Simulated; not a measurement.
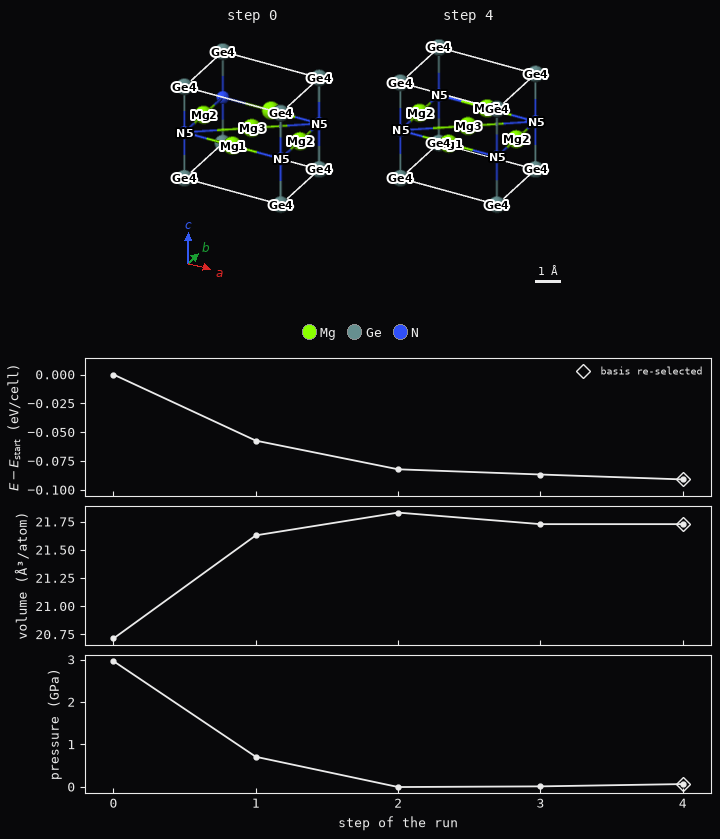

First and last geometry of a relaxation of a crystal of Mg3GeN (a generated structure, set up in P6/mmm) (coarse preliminary run), with the history of the run. Style: ball-and-stick. Shown: the cell of the calculation, slightly off an axis.

These are results of DFT PBE, scalar-relativistic, plane waves, PAW, not measurements. Set-up: plane-wave cutoff 420 eV; k-point mesh 6 × 6 × 4; occupations gaussian; smearing width 0.1 eV; no spin polarisation; cell and atoms relaxed; force threshold 0.04 eV/Å; at most 70 steps.

Read the history and describe the run.

It converged. The atoms keep their places relative to the cell (all moves are under 0.005 Å). The drawn cell changes as follows: a = b 5.594 → 5.608 Å (+0.2 %), c 3.822 → 3.989 Å (+4.4 %); the volume changes by +4.9 %. Among the contacts that change: Ge4–N5 1.911 → 1.995 Å, Mg1–N5 2.797 → 2.804 Å, Mg1–Mg2 2.797 → 2.804 Å. The space group stays P6/mmm (No. 191). Over 3 accepted moves (4 points after the start) the energy falls by 91.0 meV per cell of the calculation. All forces vanish by symmetry, so only the cell relaxes. Pressure: 2.96 GPa at the start and 0.06 GPa at the end. At 1 point the geometry stayed and the basis and grid were re-selected for the new cell (energy shift of 4.3 meV per cell of the calculation at most each time).

Limits of the set-up: the k-point mesh is coarse for a cell with partly filled bands.

Timing: the PBE cell relaxation behind this (5 atoms in its input) took 19 s (wall time) on one thread of Arm Neoverse V2, with a peak memory of 0.38 GiB. Launch command: `dft run input.yaml --threads 1 --pin off --max-ram 2560MiB --backend cpu --events-out ev --progress --plain --runs-dir out`. The host was shared with other jobs. The program was a development build.
